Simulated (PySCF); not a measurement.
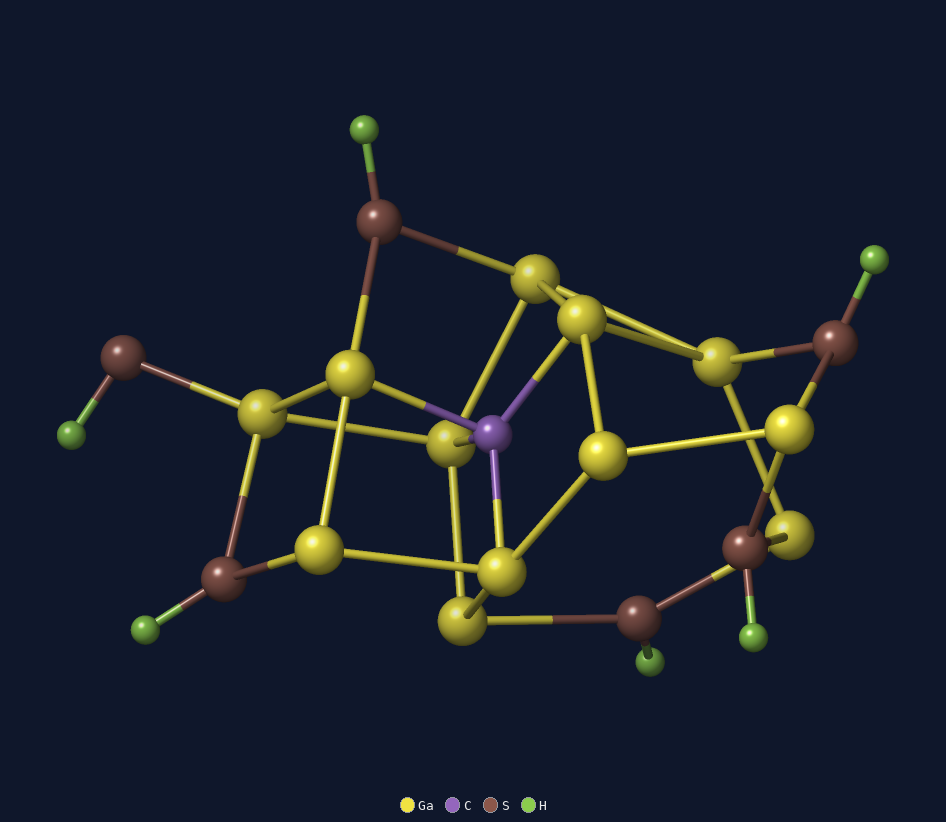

Computed geometry: GFN1-xTB optimisation. No frequency run is at hand to confirm it as a minimum. Method: PBE0/def2-SVP, gas phase (PySCF 2.14.0). Excitations: vertical, Tamm–Dancoff approximation.

What does the calculation give?

The species is CH6Ga12S6.
- dipole moment: 3.01 D
- HOMO energy (Kohn–Sham orbital): −5.09 eV
- LUMO energy (Kohn–Sham orbital): −3.11 eV
- HOMO–LUMO gap: 1.98 eV
- mean static polarisability: 640.3 bohr³
- lowest vertical singlet excitation: 1.12 eV
- its oscillator strength: 0.001

The geometry is semi-empirical. Around Ga such bond lengths and angles can be off by a tenth of an ångström or more and by several degrees, and values that hang on the shape move with them.

Cost: the PySCF run behind this (25 atoms in its input) took 7.1 min (wall time) on 4 threads of Arm Neoverse N1, with a peak memory of 4.1 GiB. The host was shared with other jobs.
